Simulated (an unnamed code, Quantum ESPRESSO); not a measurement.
# 1T-SnSSe, 1 layer against a metal electrode: the electrode's level over the Fermi level at a withheld member of a series

**Set-up.** Quantum ESPRESSO 7.5, PBE, GBRV ultrasoft. The slab is relaxed neutral under PBE-D3(BJ), then held. ESM with bc3: vacuum below and a metal electrode about 6 Å above the top atoms. Fermi-Dirac smearing of 0.004 Ry and a dense mesh. Charges are set per cell from the starting area. The series steps the charge of the slab (positive: electrons removed).

```tsv
charge of the slab	electrode's level over the Fermi level (eV)
1 ×10¹³ e/cm²	7.019
2 ×10¹³ e/cm²	7.938
3 ×10¹³ e/cm²	8.843
4.5 ×10¹³ e/cm²	10.193
6 ×10¹³ e/cm²	11.539
7 ×10¹³ e/cm²	12.437
```

One more run was made and is withheld. What is the electrode's level over the Fermi level at 8 ×10¹³ e/cm²?

**Worked estimate.** The rows at 6 ×10¹³ e/cm² and 7 ×10¹³ e/cm² give a slope of (12.437 − (11.539))/(7 − (6)) = 0.898, so a straight line gives 13.335 eV. A parabola through these and the row at 4.5 ×10¹³ e/cm² gives 13.336 eV.

**The withheld run.** 13.333 eV. The line misses by +0.002 and the parabola by +0.003 eV. Both misses are under 5 % of the step from the nearer row.

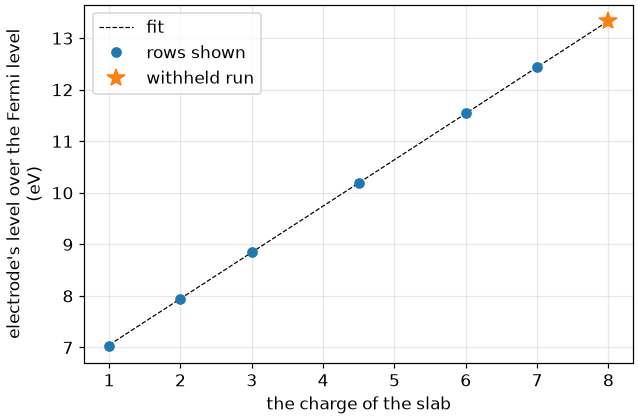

The rows shown, the fit and the withheld run.

Caveats: Vacuum fills the gap; ions don't answer the charge; added electrons can spill towards the electrode at the most negative charges. Charges count on the starting cell, which the relaxation changed by some per cent. Members without a usable value, or on the other side of zero field or charge, are not listed.

Wall times in the study that this comes from, which may hold more runs than are used here (Quantum ESPRESSO's pw.x, SCF, PBE, SnSeS, 3 atoms, k-mesh 24×24×1, cutoff 40 Ry): 10 runs, 82 s to 2 min each, on 4 MPI ranks of Arm Neoverse V1, shared host.

[Logs are printed without paths, hosts, clocks, repeated set-up lines and the standing remarks that a program may print on its own settings, such as how far it seeks lower states.]
